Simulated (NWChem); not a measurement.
Energy and gradient calculation of C2H5AlS

The run: energy and gradient calculation of C2H5AlS. Method and program: HF/def2-SVP, RHF (NWChem 7.3.0).

The geometry comes from this level: GFN2-xTB.

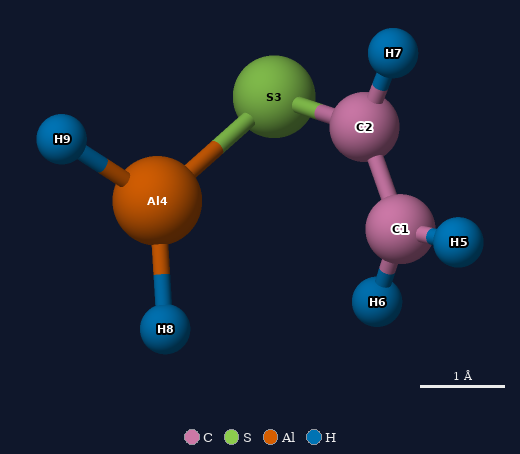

Figure 1. The input geometry (ball-and-stick view, seen on its broad side; atoms are numbered from 1 in the order of the input). Sticks mark near contacts. Bond lengths as drawn: Al–H 1.53 to 1.54 Å, Al–S 2.20 Å, C–C 1.33 Å, C–H 1.08 Å and C–S 1.79 Å.

**Input**
```python
from ase.io import read
from ase.calculators.nwchem import NWChem

molecule = read('c2h5als.xyz')

calc = NWChem(
    label='c2h5als',
    theory='scf',
    memory='2200 mb',
    basis='def2-SVP',
    basispar='spherical bse',
    scf={'nopen': '0', 'rhf': None, 'thresh': '1e-08', 'maxiter': '80', 'print': 'low'},
)
molecule.calc = calc

forces = molecule.get_forces()
e = molecule.get_potential_energy()
print(f"E = {e:.6f} eV")
print("forces (eV/A):")
for s, f in zip(molecule.symbols, forces):
    print(f"{s:2s} {f[0]:10.5f} {f[1]:10.5f} {f[2]:10.5f}")
```

**File c2h5als.xyz**
```
9
C2H5AlS gradient
C     -0.516030     1.132670     0.559000
C      0.745170     0.779020     0.341030
S      1.437720    -0.795770     0.820380
Al    -0.031090    -1.535760    -0.636000
H     -0.871430     2.115590     0.295890
H     -1.211430     0.473780     1.059710
H      1.468660     1.462100    -0.080960
H     -1.540960    -1.613220    -0.371210
H      0.519400    -2.018410    -1.987840
```

**File c2h5als.nwi**
```
title "c2h5als"

permanent_dir c2h5als

scratch_dir c2h5als

start c2h5als

geometry units angstrom nocenter noautosym noautoz
  C  -5.1602999999999999e-01 1.1326700000000001e+00 5.5900000000000005e-01
  C  7.4517000000000000e-01 7.7902000000000005e-01 3.4103000000000000e-01
  S  1.4377200000000001e+00 -7.9576999999999998e-01 8.2038000000000000e-01
  Al -3.1090000000000000e-02 -1.5357600000000000e+00 -6.3600000000000001e-01
  H  -8.7143000000000004e-01 2.1155900000000001e+00 2.9588999999999999e-01
  H  -1.2114300000000000e+00 4.7377999999999998e-01 1.0597099999999999e+00
  H  1.4686600000000001e+00 1.4621000000000000e+00 -8.0960000000000004e-02
  H  -1.5409600000000001e+00 -1.6132200000000001e+00 -3.7120999999999998e-01
  H  5.1939999999999997e-01 -2.0184099999999998e+00 -1.9878400000000001e+00
end

memory 2200 mb

basis spherical bse noprint
   * library def2-SVP
end

scf
  nopen 0
  rhf
  thresh 1e-08
  maxiter 80
  print low
end

task scf gradient
```

Machine: 1 thread of Intel Xeon (Sapphire Rapids), 16 GiB of memory available, shared host.

Run as:
```bash
export ASE_NWCHEM_COMMAND="nwchem PREFIX.nwi > PREFIX.nwo"
python run.py
```

**The program's output**
```
E = -19532.973375 eV
forces (eV/A):
C     0.06633    0.14043    0.09960
C     0.13020    0.05014    0.37044
S     0.18882   -0.22909    0.35836
Al    0.22492   -0.07832   -0.10752
H    -0.07374    0.17247   -0.16902
H    -0.06027    0.02998    0.00617
H    -0.12454    0.16877   -0.23315
H    -0.55921   -0.11189    0.27130
H     0.20749   -0.14249   -0.59619
```

**Summary**

```tsv
quantity	value
outcome	converged
total energy	−717.823537 hartree
basis functions	89
largest force	0.647 eV/Å
wall time	16 s
peak memory	0.1 GiB
```
